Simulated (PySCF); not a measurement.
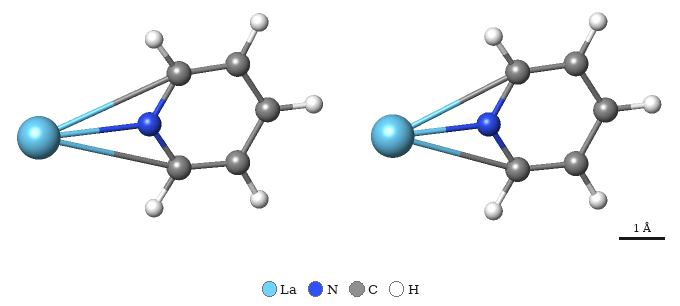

Two geometries of C₅H₅LaN (charge +3), drawn at one scale. One is the start of a relaxation, the other its converged end. The picture is a ball-and-stick view, seen at a tilt.

All numbers below come from PySCF 2.14.0, RKS PBE0, La lcecp-1-SVP with ECP46, N def2-SVP, C def2-SVP, H def2-SVP; non-relativistic Hamiltonian with scalar-relativistic core potentials; density fitting. Set-up: symmetry kept (C2v).

Which one is relaxed?

The right one is the relaxed one. After 7 geometry steps the energy has fallen by 55.8 kJ/mol. The largest force component goes from 2.2 to 0.0037 eV/Å. The La atom moves most after the best rigid fit: 0.33 Å. Largest moves by element: La 0.33 Å, H 0.07 Å, C 0.05 Å, N 0.02 Å. Among the contacts that change: La–N 2.620 → 2.271 Å, C–La 3.514 → 3.188 Å, C–N 1.346 → 1.373 Å, C–H 1.085 → 1.102 Å. Bond angles that change, for instance: C–La–C 38.2° → 43.8°, La–C–H 76.1° → 80.6°, La–C–C 163.0° → 159.4°.

Cost: the PySCF run behind this (12 atoms in its input) took 74 s of wall time on 4 threads of Intel Xeon at 2.7 GHz. The host was shared, so the time is rough.
